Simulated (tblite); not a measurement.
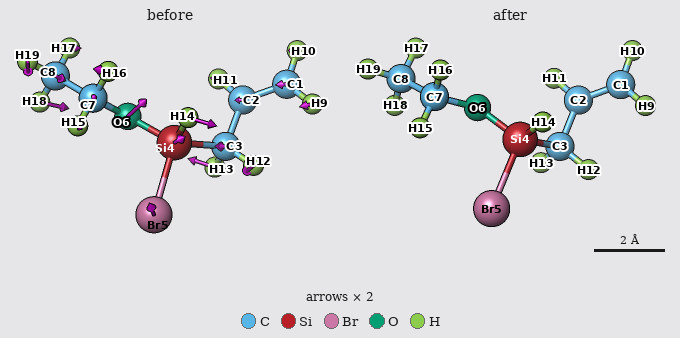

The structure of C$_{5}$H$_{11}$BrOSi before (left) and after (right) a relaxation, at one scale. The purple arrows give the displacements, 2 times their true length.

Style: ball-and-stick. Shown from a free direction.

Method: GFN2-xTB geometry optimisation, gas phase in tblite 0.8.0. 

> Describe what moved and what it gained.

Over 66 geometry steps the energy falls by 24.9 kJ/mol. The atom that moves furthest after the best rigid fit is O6 (0.50 Å). Largest moves by element: O 0.50 Å, H 0.49 Å, Br 0.28 Å, Si 0.27 Å, C 0.23 Å. Some distances before and after: Si4–O6 1.664 → 1.605 Å, Si4–H14 1.491 → 1.457 Å, C1–C2 1.354 → 1.320 Å, C2–C3 1.508 → 1.488 Å. Bond angles that change, for instance: Si4–O6–C7 119.1° → 131.1°, C3–Si4–O6 113.9° → 105.6°, O6–Si4–H14 108.9° → 113.9°. Among other motions, groups turn about Si4–O6 by about 30°. Cost: 0.65 s on 1 thread of Arm Neoverse V1, with other jobs on the host.
